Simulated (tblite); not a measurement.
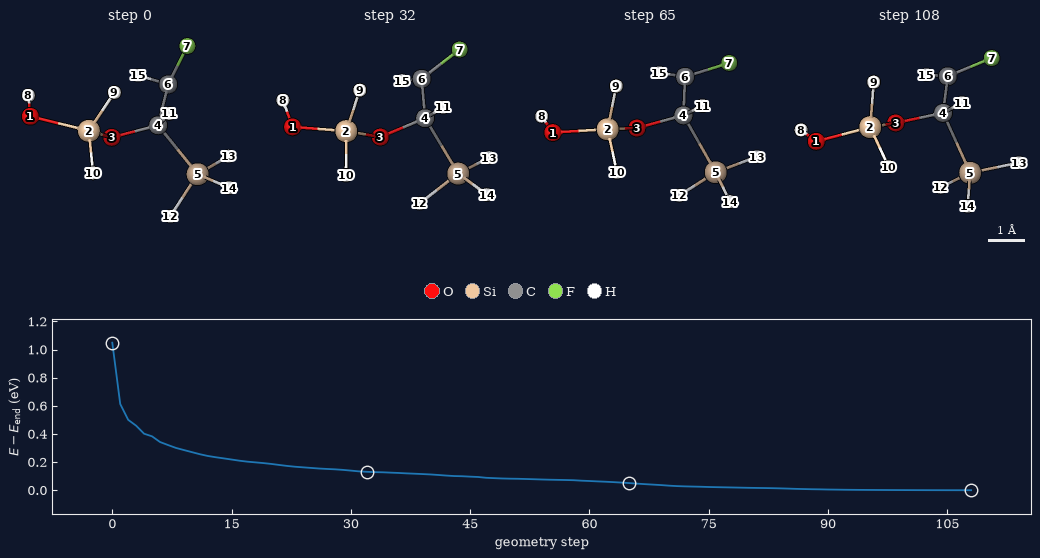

Frames of a relaxation of C2H8FO2Si2 (multiplicity 2), marked on the history of the run. A ball-and-stick model, seen at a tilt.

All numbers below come from GFN2-xTB geometry optimisation, gas phase in tblite 0.8.0. 

> Describe the path.

Over 108 geometry steps the energy falls by 1.049 eV. The atom that moves furthest after the best rigid fit is H14 (1.29 Å). Largest moves by element: H 1.29 Å, F 1.10 Å, O 0.73 Å, C 0.39 Å, Si 0.21 Å. Among the contacts that change: C4–Si5 1.853 → 1.966 Å, O1–Si2 1.718 → 1.615 Å, Si2–O3 1.721 → 1.628 Å, O1–H8 1.008 → 0.954 Å. Bond angles that change, for instance: Si2–O3–C4 112.5° → 127.6°, Si2–O1–H8 106.3° → 120.5°, C4–C6–H15 113.5° → 123.4°. Among other motions, groups turn about C4–Si5 by about 50°, Si2–O3 by about 30°. Cost: 1.2 s on 1 thread of Arm Neoverse N1 (shared host). From step 0 to 32: F7 moves most (0.65 Å), energy −0.918 eV. From step 32 to 65: F7 moves most (0.56 Å), energy −0.080 eV. From step 65 to 108: H14 moves most (0.64 Å), energy −0.051 eV.
